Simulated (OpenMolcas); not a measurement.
**Single-point calculation, with input and output: HO$_{2}$ (part 1 of 2)**

HO$_{2}$ (hydroperoxy), multiplicity 2, SMILES [O]O, computed with HF/ANO-L-MB, ROHF (OpenMolcas 26.06).

The geometry comes from this level: GFN2-xTB.

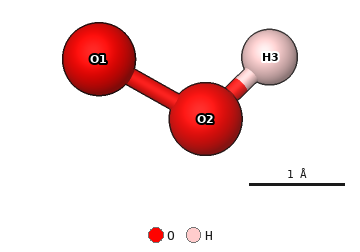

Figure 1. The structure (ball-and-stick view, seen at a tilt; atoms are numbered from 1 in the order of the input). Bond lengths as drawn: H–O 0.98 Å and O–O 1.30 Å.

**Input file**
```
&GATEWAY
Coord
3
angstrom
O       -0.366460       0.947510      -0.094170
O       -0.239810      -0.346560      -0.168450
H        0.606270      -0.600950       0.262620
Basis
ANO-L-MB
Group
NoSym
&SEWARD
&SCF
UHF
Spin
2
PrOrbitals
0
&RASSCF
FileOrb
$Project.UnaOrb
Spin
2
Nactel
1 0 0
Inactive
8
Ras2
1
OutOrbitals
Canonical
OrbListing
Nothing
```

Machine: 1 thread of Intel Xeon (Granite Rapids), 32 GiB of memory available, shared host.

Launched with:
```bash
export MOLCAS_MEM=1860
pymolcas step1.inp > step1.log
```

**Log**
```
--- Start Module: gateway ---

                                              &GATEWAY

                       available to each process: 1.9 GB of memory, 1 thread

++    Symmetry information:
      ---------------------

                    Character Table for C1

                             E
                    a        1  x, y, xy, Rz, z, xz, Ry, yz, Rx, I
--

++    Basis set information:
      ----------------------

      Basis set label: O.ANO-L...2S1P.

      Electronic valence basis set:
      ------------------
      Associated Effective Charge   8.000000 au
      Associated Actual Charge      8.000000 au
      Nuclear Model: Point charge

      Shell  nPrim  nBasis  Cartesian Spherical Contaminant
         s      14       2        X
         p       9       1        X

      Basis set label: H.ANO-L...1S.

      Electronic valence basis set:
      ------------------
      Associated Effective Charge   1.000000 au
      Associated Actual Charge      1.000000 au
      Nuclear Model: Point charge

      Shell  nPrim  nBasis  Cartesian Spherical Contaminant
         s       8       1        X
--

++    Molecular structure info:
      -------------------------

                    ************************************************
                    **** Cartesian Coordinates / bohr, angstrom ****
                    ************************************************

     Center  Label                x              y              z                     x              y              z
        1      O1              -0.692509       1.790534      -0.177956             -0.366460       0.947510      -0.094170
        2      O2              -0.453175      -0.654903      -0.318324             -0.239810      -0.346560      -0.168450
        3      H3               1.145684      -1.135631       0.496280              0.606270      -0.600950       0.262620

                    ***************************************
                    *    InterNuclear Distances / bohr    *
                    ***************************************

               1 O1            2 O2            3 H3
    1 O1       0.000000
    2 O2       2.461128        0.000000
    3 H3       3.520794        1.857695        0.000000

                    *******************************************
                    *    InterNuclear Distances / angstrom    *
                    *******************************************

               1 O1            2 O2            3 H3
    1 O1       0.000000
    2 O2       1.302373        0.000000
    3 H3       1.863124        0.983050        0.000000

                    **************************************
                    *    Valence Bond Angles / degree    *
                    **************************************
                          Atom centers                 Phi
                      1 O1       2 O2       3 H3       108.41
--

            Nuclear Potential Energy             32.58296396 au

--- Stop Module: gateway /rc=_RC_ALL_IS_WELL_ ---

--- Start Module: seward ---

                                              &SEWARD

                       available to each process: 1.9 GB of memory, 1 thread

               SEWARD will generate:
                  Multipole Moment integrals up to order  2
                  Kinetic Energy integrals
                  Nuclear Attraction integrals (point charge)
                  One-Electron Hamiltonian integrals
                  Velocity integrals
                  Orbital angular momentum around ( -0.5204   0.5158  -0.2254 )
                  Velocity quadrupole around ( -0.5204   0.5158  -0.2254 )
                  Two-Electron Repulsion integrals

                   Integrals are discarded if absolute value <: 1.00E-14
                   Integral cutoff threshold is set to       <: 1.00E-16

            Nuclear Potential Energy             32.58296396 au

      Basis set specifications :
      Symmetry species         a
      Basis functions           11

--- Stop Module: seward /rc=_RC_ALL_IS_WELL_ ---

--- Start Module: scf ---

                                                &SCF

                       available to each process: 1.9 GB of memory, 1 thread

++    Input section:
      --------------

      Header of the integral files:

      Cartesian coordinates in angstrom:
      -----------------------------------------------------
      No.  Label        X            Y            Z
      -----------------------------------------------------
       1   O1        -0.36646000   0.94751000  -0.09417000
       2   O2        -0.23981000  -0.34656000  -0.16845000
       3   H3         0.60627000  -0.60095000   0.26262000
      -----------------------------------------------------
      Nuclear repulsion energy =   32.58296396
--

++    Orbital specifications:
      -----------------------

      Symmetry species               1
                                     a
      Frozen orbitals                0
      Occupied orbitals alpha        9
      Occupied orbitals beta         8
      Secondary orbitals alpha       2
      Secondary orbitals beta        3
      Deleted orbitals               0
      Total number of orbitals      11
      Number of basis functions     11
--

      Molecular charge                           0.000

++    Optimization specifications:
      ----------------------------

      SCF Algorithm: Conventional USCF
      D(i)-D(i-1) density differences are used
      Number of density matrices in core                 5
      Maximum number of NDDO SCF iterations            400
      Maximum number of HF SCF iterations              400
      Threshold for SCF energy change             1.00E-09
      Threshold for density matrix                1.00E-04
      Threshold for Fock matrix                   1.50E-04
      Threshold for linear dependence             1.00E-09
      Threshold at which DIIS is turned on        1.50E-01
      Maximum depth in the DIIS procedure                5
      Maximum depth in the BFGS Hessian update          30
      Threshold at which QNR/C2DIIS is turned on  7.50E-02
      Threshold for Norm(delta) (QNR/C2DIIS)      1.00E-03
      All orbitals punched on: UHFORB
--

      Input vectors read from INPORB
      Orbital file label: *Guess orbitals

++ Convergence information
                               UHF SCF        iterations: Energy and convergence statistics

Iter     Tot. SCF        One-elec.       Two-elec.     Energy      Max Dij or  Max Fij      DNorm      TNorm      AccCon     Time
         Energy          Energy          Energy        Change      Delta Norm                                                in Sec.
   1  -149.933838553  -270.261491228    87.744688715   0.00E+00    4.93E-01*   1.75E-01*    6.06E+00   3.50E+01   None         0.
   2  -150.053043890  -271.284370621    88.648362771  -1.19E-01*   9.73E-02*   7.88E-02*    1.20E+00   3.52E+01   EDIIS        0.
   3  -150.070015031  -270.927113567    88.274134576  -1.70E-02*   1.22E-01*   4.31E-02*    4.01E-01   3.52E+01   c2DIIS       0.
   4  -150.074365620  -271.023222882    88.365893302  -4.35E-03*   2.50E-02*   6.27E-02*    1.69E-01   3.52E+01   c2DIIS       0.
   5  -150.078287566  -270.979928759    88.318677233  -3.92E-03*   2.61E-02*   7.95E-03*    1.11E-01   3.52E+01   QNRc2DIIS    0.
   6  -150.078507943  -270.996856246    88.335384343  -2.20E-04*   3.52E-02*   3.80E-03*    4.09E-02   3.52E+01   QNRc2DIIS    0.
   7  -150.078639760  -270.997969879    88.336366159  -1.32E-04*   1.25E-02*   1.38E-03*    5.61E-02   3.52E+01   QNRc2DIIS    0.
   8  -150.078661869  -270.997379883    88.335754054  -2.21E-05*   4.72E-03*   5.73E-04*    1.96E-02   3.52E+01   QNRc2DIIS    0.
   9  -150.078665339  -270.996081179    88.334451881  -3.47E-06*   3.83E-03*   2.62E-04*    8.44E-03   3.52E+01   QNRc2DIIS    0.
  10  -150.078666397  -270.995849134    88.334218778  -1.06E-06*   2.38E-04    4.45E-05     6.88E-03   3.52E+01   QNRc2DIIS    0.
  11  -150.078666412  -270.996002055    88.334371683  -1.53E-08*   1.78E-04    2.39E-05     4.07E-04   3.52E+01   QNRc2DIIS    0.
  12  -150.078666417  -270.996099745    88.334469368  -4.89E-09*   3.17E-05    5.33E-06     3.51E-04   3.52E+01   QNRc2DIIS    0.
  13  -150.078666417  -270.996087639    88.334457262  -2.34E-10    2.99E-05    2.57E-06     7.01E-05   3.52E+01   QNRc2DIIS    0.

       Convergence after  13 Iterations
--

 *****************************************************************************************************************************
 *                                             SCF/KS-DFT Program, Final results                                             *
 *                                                       Final Results                                                       *
 *****************************************************************************************************************************

::    Total SCF energy                               -150.0786664170
      One-electron energy                            -270.9960876390
      Two-electron energy                              88.3344572620
      Nuclear repulsion energy                         32.5829639600
      Kinetic energy (interpolated)                   150.4798552756
      Virial theorem                                    0.9973339364
      Total spin, S(S+1)                                0.7525410744
      Total spin, S                                     0.5012697311
      Max non-diagonal density matrix element           0.0000156052
      Max non-diagonal Fock matrix element              0.0000045680

      No orbitals printed

++    Static properties:
      ------------------

      LoProp Charges per center

                   O1       O2       H3
      Nuclear      8.0000   8.0000   1.0000
      Electronic  -8.0510  -8.2476  -0.7014

      Total       -0.0510  -0.2476   0.2986
--

      No orbitals printed

++    Molecular charges:
      ------------------

      Mulliken charges per centre
      ---------------------------

                            O1                      O2                      H3
                     alpha        beta       alpha        beta       alpha        beta
      Total        4.4873      3.5527      4.2253      4.1481      0.2873      0.2992
      Total              8.0400                  8.3735                  0.5865

      Charge           -0.0400                 -0.3735                  0.4135

      Total electronic charge=   17.000000

      Total            charge=   -0.000000
--

++    Static properties:
      ------------------

      LoProp Charges per center

                   O1       O2       H3
      Nuclear      8.0000   8.0000   1.0000
      Electronic  -8.0510  -8.2476  -0.7014

      Total       -0.0510  -0.2476   0.2986
--

++    Natural Bond Order analysis
      ---------------------------
      Based on LoProp computed density
      -------------------------------------------------------------------------------------
      Atom A       Atom B       Bond Order
      -------------------------------------------------------------------------------------
      NBO located      0.999 non-bonded electrons on atom O1
      NBO located      0.999 non-bonded electrons on atom O2
      The remaining    6.803 electrons are to be considered as diffuse
--

++    Molecular orbitals:
      -------------------

      Title: Natural orbitals

      Molecular orbitals for symmetry species 1: a

          Orbital            1         2         3         4         5         6         7         8         9        10
          Energy          -20.6988  -20.6958   -1.1984   -0.8814   -0.7560   -0.6730   -0.9011   -1.0507   -0.2449    0.3690
          Occ. No.          2.0000    2.0000    2.0000    2.0000    2.0000    2.0000    1.9999    1.9988    1.0000    0.0012
```
